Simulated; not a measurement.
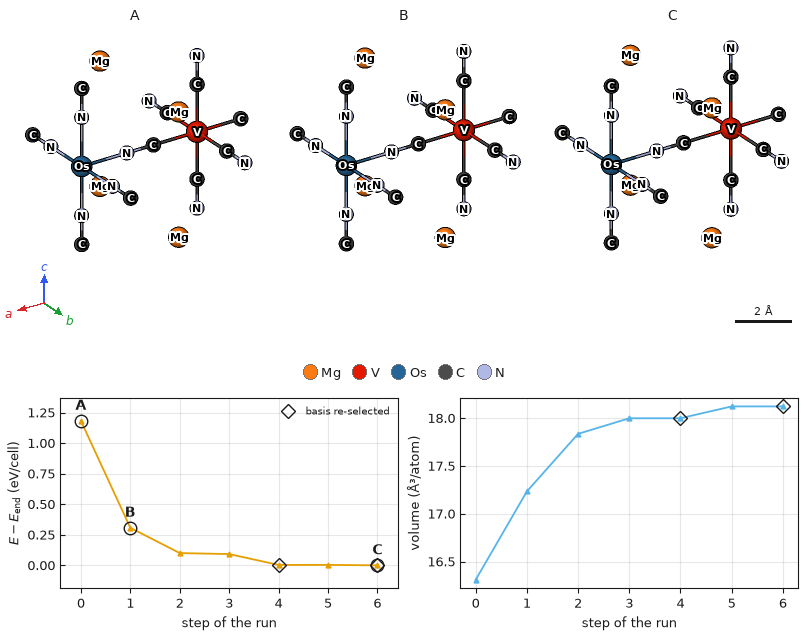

Frames of a relaxation of a crystal of Mg₂VOsC₆N₆ (a generated structure, set up in Fm-3m) (coarse preliminary run), marked on the history of the run. A ball-and-stick model of the atoms within 5.0 Å of the atom that moves most (axes of the conventional cell (4 times the calculation's cell)), seen from a free direction. Lengths and directions refer to the drawn axes.

Method: DFT PBE, scalar-relativistic, plane waves, PAW. (plane-wave cutoff 420 eV; k-point mesh 4 × 4 × 4; occupations gaussian; smearing width 0.1 eV; collinear spin; cell and atoms relaxed; force threshold 0.04 eV/Å; at most 70 steps)

Question: What happens along the run?

Answer: Over 4 accepted moves (6 points after the start) the energy falls by 1.182 eV per cell of the calculation. Largest force component: 1.7 eV/Å at the start, 0.0046 eV/Å at the end. Pressure: 8.65 GPa at the start and 0.06 GPa at the end. The SCF was repeated twice at an unchanged geometry on a basis and grid sized afresh for the cell, which shifted the energy by 88.8 meV per cell of the calculation at most. The largest moves relative to the cell, 0.099 Å, are those of C atoms. Largest moves by element: C 0.099 Å, N 0.068 Å. Mg and Os and V stay in place. The volume changes by +11.1 %, with a = b = c 10.144 → 10.507 Å (+3.6 %). Near-neighbour distances that change, for instance: C–V 1.917 → 2.085 Å, C–N 1.170 → 1.180 Å. The space group stays Fm-3m (No. 225). Energy changes below include the shifts from bases selected anew. From step 0 to 1: C atoms move most (0.05 Å), volume +5.7 %, energy −0.875 eV per cell of the calculation. From step 1 to 6: C atoms move most (0.05 Å), volume +5.2 %, energy −0.307 eV per cell of the calculation.

| step | E − E(0), meV/atom | largest force component, eV/Å | pressure, GPa | volume, Å³/atom | note |
| --- | --- | --- | --- | --- | --- |
| 0 | 0.00 | 1.6656 | 8.65 | 16.310 |  |
| 1 | -54.68 | 1.1844 | 2.35 | 17.233 |  |
| 2 | -67.62 | 0.3646 | 0.36 | 17.835 |  |
| 3 | -68.13 | 0.0386 | 0.06 | 17.998 |  |
| 4 | -73.68 | 0.0414 | 0.48 | 17.998 | same geometry, new basis |
| 5 | -73.66 | 0.0049 | 0.05 | 18.122 |  |
| 6 | -73.90 | 0.0046 | 0.06 | 18.122 | same geometry, new basis |

Cost: the PBE cell relaxation behind this (16 atoms in its input) took 2 min of wall time on one thread of Intel Xeon Platinum 8488C (Sapphire Rapids), with a peak memory of 0.85 GiB. Command: `dft run input.yaml --threads 1 --pin off --max-ram 2560MiB --backend cpu --events-out ev --progress --plain --runs-dir out`. The host was shared, and the program was a development build.
